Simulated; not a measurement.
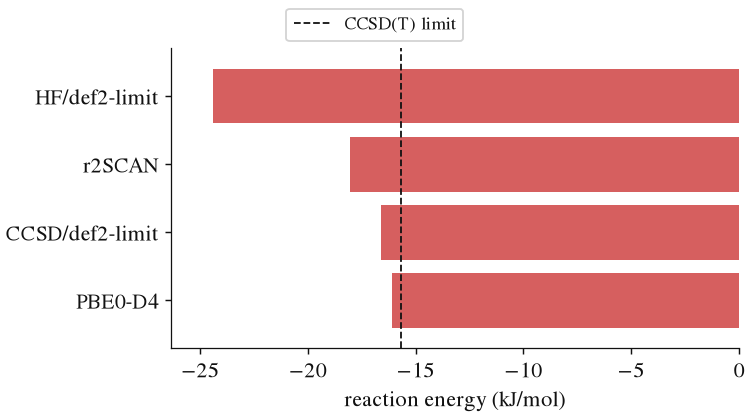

Electronic reaction energy of CH₈OSSi₂ ([SiH3]OCS[SiH3]) + GaH₂O₂F ([OH][Ga]([OH])[F]) → GaSiH₄O₂F ([OH][Ga]([F])[O][SiH3]) + CH₆OSSi (OCS[SiH3]) (SMILES in brackets) at several levels (functionals in def2-TZVPP unless a basis is named), isolated molecules at PBE0-D4 triple-zeta geometries, minima by their frequencies, no zero-point or thermal terms. The line is frozen-core CCSD(T) at the basis limit (MP2 extrapolated from triple and quadruple zeta, plus CCSD(T) less MP2 in a smaller set). No dispersion term is added to r2SCAN.

What do zero-point energy and temperature add?

Zero-point change 1.6 kJ/mol; at 298.15 K and 1 bar the CCSD(T) limit plus thermal terms gives an enthalpy of reaction of −13.4 and a free energy of −16.4 kJ/mol (harmonic PBE0-D4 modes, ideal gas).

Which level comes closest to the line (CCSD(T) limit), and which misses most?

Closest PBE0-D4 (−16.1 kJ/mol), against −15.7 kJ/mol; farthest HF/def2-limit (−24.4 kJ/mol).

Caveats: no scalar relativity up to krypton; outer-core shells are correlated without core-valence functions, which makes the correlated values less sure; one conformer of each flexible molecule.
